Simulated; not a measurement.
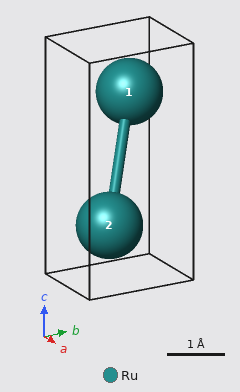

This is the input geometry for a relaxation of crystalline Ru (built on the hcp type) (coarse preliminary run). The picture is a ball-and-stick view of the cell of the calculation, seen slightly off an axis.

The calculation used an electronic-structure code, DFT PBE, scalar-relativistic, plane waves, PAW.

The input:
```yaml
crystal:
  lattice:
    - [2.7, 0.0, 0.0]
    - [-1.35, 2.3382685902, 0.0]
    - [0.0, 0.0, 4.2768]
  atoms:
    - { symbol: Ru, position: [0.3333333333, 0.6666666667, 0.75] }
    - { symbol: Ru, position: [0.6666666667, 0.3333333333, 0.25] }
basis:
  ecutwfc: 600
  ecutrho_ratio: 5
kpoints:
  mp_grid: { grid: [8, 8, 6] }
hamiltonian:
  xc: pbe
scf:
  occupations: { method: gaussian, width: 0.05 }
output:
  forces: true
  stress: true
  eigenvalues: true
relax:
  f_tol: 0.03
  max_steps: 60
  cell: { stress_tol: 0.3 }
```

What does the optimiser find from here?

Answer. The atoms keep their places relative to the cell (all moves are under 0.005 Å). Cell: a = b 2.700 → 2.719 Å (+0.7 %), c 4.277 → 4.296 Å (+0.5 %). Volume +1.9 %. Some distances before and after: Ru1–Ru1 2.700 → 2.719 Å, Ru1–Ru2 2.646 → 2.661 Å. The space group stays P6_3/mmc (No. 194). Over 1 accepted move (3 points after the start) the energy falls by 9.6 meV per cell of the calculation. All forces vanish by symmetry, so only the cell relaxes. The pressure goes from 6.06 to −0.05 GPa. The line search rejected the trial step at point 1 of the run. At 1 point the geometry stayed and the basis and grid were re-selected for the new cell (energy shift of less than 0.05 meV per cell of the calculation at most each time). The run took about 9 core-seconds on a shared host.

Final geometry:

```
Ru
1.0
     2.71939    0.00000    0.00000
    -1.35970    2.35506    0.00000
     0.00000    0.00000    4.29606
Ru
2
Direct
  0.33333 0.66667 0.75000
  0.66667 0.33333 0.25000
```
